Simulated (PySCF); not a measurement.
C5H15NSi (SiHMe2(NMeEt))

Input

```
{"job": {"kind": "uv", "xc": "B3LYP", "basis": "def2-SVPD", "ip": true, "nstates": 10}, "charge": 0, "multiplicity": 1}
Si     0.915048     0.717545     0.428280
H      1.253562     0.562205     1.880808
C      2.484511     0.909891    -0.585353
H      2.272127     1.150466    -1.639016
H      3.097442    -0.003739    -0.554264
H      3.085759     1.737499    -0.176035
C     -0.124242     2.277066     0.234260
H      0.443790     3.174255     0.529857
H     -1.031377     2.231493     0.856978
H     -0.441344     2.407554    -0.813189
N      0.089915    -0.752895    -0.018914
C     -0.006695    -1.196505    -1.385416
C     -0.787517    -1.427258     0.912135
C     -2.269703    -1.098412     0.765486
H      0.098033    -2.296768    -1.448788
H     -0.963175    -0.933422    -1.880444
H      0.800634    -0.761627    -1.993737
H     -0.648387    -2.522257     0.806854
H     -0.461941    -1.179605     1.936815
H     -2.870478    -1.659529     1.498353
H     -2.453775    -0.024273     0.924758
H     -2.646208    -1.356732    -0.236449
```

Run with:

```sh
OMP_NUM_THREADS=2 python probes_run.py task.json out
```

Geometry: PBE0-D3(BJ)/def2-SVP.

The calculation used B3LYP/def2-SVPD, SCF density, gas phase in PySCF.

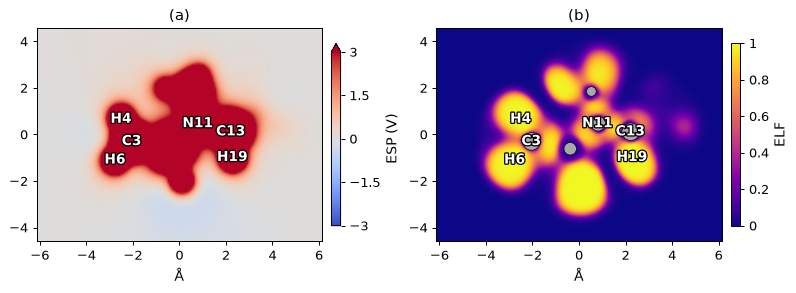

Figure 1. (a) electrostatic potential; (b) electron localisation function on the plane of atoms N11, C13 and H19. Grey discs cover the atomic cores in the ELF map.

> Describe what can be read from this map.

- The plane passes through C, H and N nuclei.
- C–N (1.45 Å): the ELF peaks at about 0.95 between the atoms; a shared electron pair.
- C–H (1.10 Å): the ELF climbs to about 1 towards the hydrogen, as it does in any bond to H (a covalent bond by its length).
- In this plane, outside the dense part of the molecule, the potential is most negative (−0.3 V) near H2, which lies off the plane.

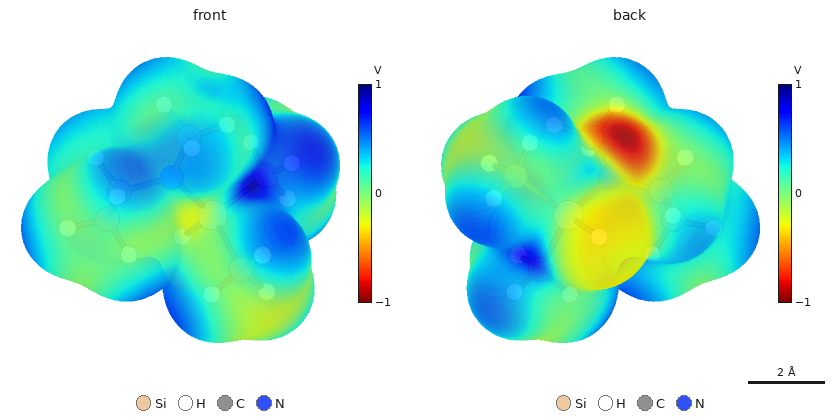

Figure 2. The electrostatic potential painted on the density surface at 0.002 e/bohr³, seen from the front and from behind; the colour scale runs from red (negative) to blue (positive).

> Where is the surface potential most negative and most positive?

The most negative region (about −0.8 V, or −18 kcal/mol for a unit charge) lies over N11, the most positive (about +0.8 V, or +18 kcal/mol for a unit charge) over Si1 and C12.

> What dipole moment does the calculation give?

Its dipole moment is 0.61 D.

Cost: the TDDFT B3LYP/def2-SVPD run behind this (22 atoms in its input) took 63 s of wall time on 2 threads of Intel Xeon Platinum 8488C, with a peak memory of 1.8 GiB. The host was shared, so the time is rough.
